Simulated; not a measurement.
**C2H5AlBrCl (SMILES C[CH2][Al]([Cl])[Br]): density, localisation and related maps**

```xyz
10

C    -0.5380   -0.0986    1.2197
C     0.5464   -0.4425    0.2708
Al    0.2350    0.3093   -1.5761
Cl    0.1672   -1.0429   -3.2980
Br    0.0802    2.6460   -1.8842
H    -1.5519   -0.4339    0.8253
H    -0.3727   -0.4812    2.2184
H    -0.6131    1.0686    1.2937
H     0.6177   -1.5287    0.2402
H     1.5123   -0.0473    0.6931
```

Level of theory: SCF r2SCAN, Gaussian basis.

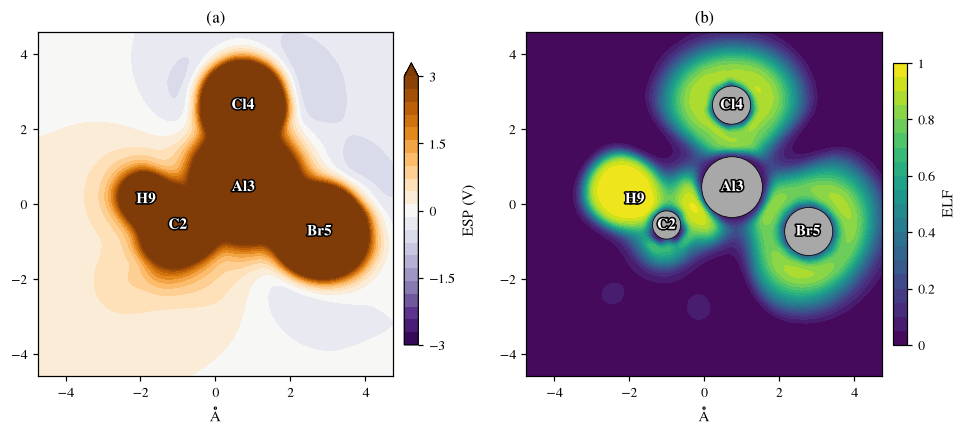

Figure 1. (a) electrostatic potential; (b) electron localisation function on the plane of atoms C2, Al3 and Br5. Grey discs cover the atomic cores in the ELF map.

Read the bonding off the picture.

Answer. The section cuts through C, Al, Cl, Br and H sites. C–Al (2.02 Å): the ELF peaks at about 0.95 between the atoms (a shared but strongly polarised pair). Al–Cl (2.19 Å): the ELF peaks at about 0.85 in the valence shell of Cl, 0.9 Å from its nucleus, and is about 0.80 at the midpoint. Al–Br (2.36 Å): the ELF peaks at about 0.85 in the valence shell of Br, 1.2 Å from its nucleus, and is about 0.85 at the midpoint. C–H (1.09 Å): the ELF climbs to about 1 towards the hydrogen, as it does in any bond to H; an ordinary covalent bond to hydrogen. The ELF also peaks beside Br5 and Cl4, away from the bonds: lone-pair regions. In this plane, outside the dense part of the molecule, the potential is most negative (−0.7 V) near Cl4.

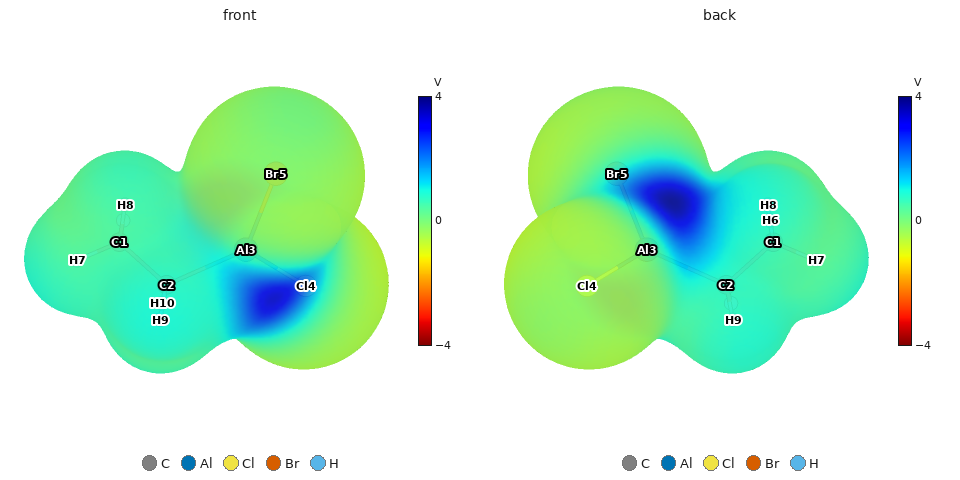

Figure 2. The molecular electrostatic potential painted on the density surface at 0.002 e/bohr³, seen from the front and from behind; the colour scale runs from red (negative) to blue (positive).

Which sites attract a positive test charge, and which a negative one?

Answer. A positive charge is drawn to the negative regions and a negative charge to the positive ones. The most negative region (about −0.6 V, or −14 kcal/mol for a unit charge) lies over Cl4, the most positive (about +3.4 V, or +78 kcal/mol for a unit charge) over Al3.

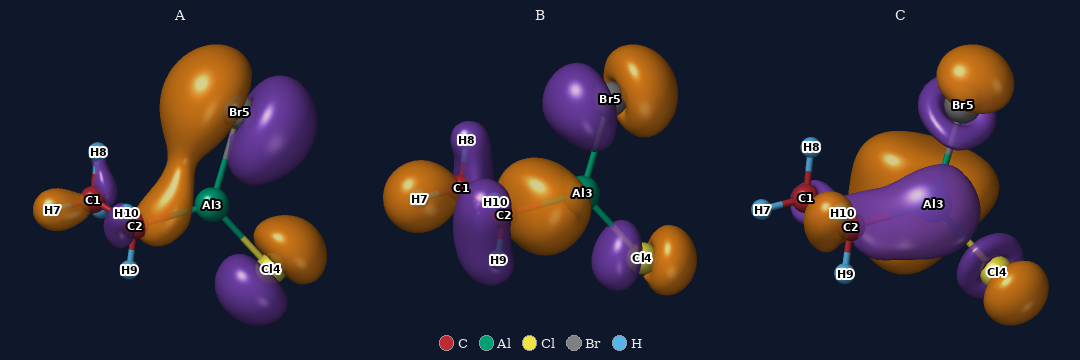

Figure 3. Three frontier orbitals at ±0.08 Å⁻³ᐟ² (orange and purple are the two phases), in no order.

Order the three orbitals by energy and name them.

Answer. A is the HOMO−1 (−7.59 eV). By Hirshfeld shares it lies mainly on Br5 (about 70 %) and Cl4 (about 20 %); largely a lone pair of Br5. B is the HOMO (−7.25 eV). It lies mainly on C2 (about 30 %), Br5 (about 25 %), Al3 (about 15 %), Cl4 (about 10 %) and C1 (about 10 %). C is the LUMO (−2.00 eV). By Hirshfeld shares it lies mainly on Al3 (about 60 %), Br5 (about 15 %), Cl4 (about 10 %) and C2 (about 5 %).

What is the HOMO–LUMO gap?

Answer. 5.25 eV between the orbital energies.

Timing: the run behind this (10 atoms in its input) took 8.2 s on one thread of Arm Neoverse V2. The host was shared, so the time is rough. The program was a development build.
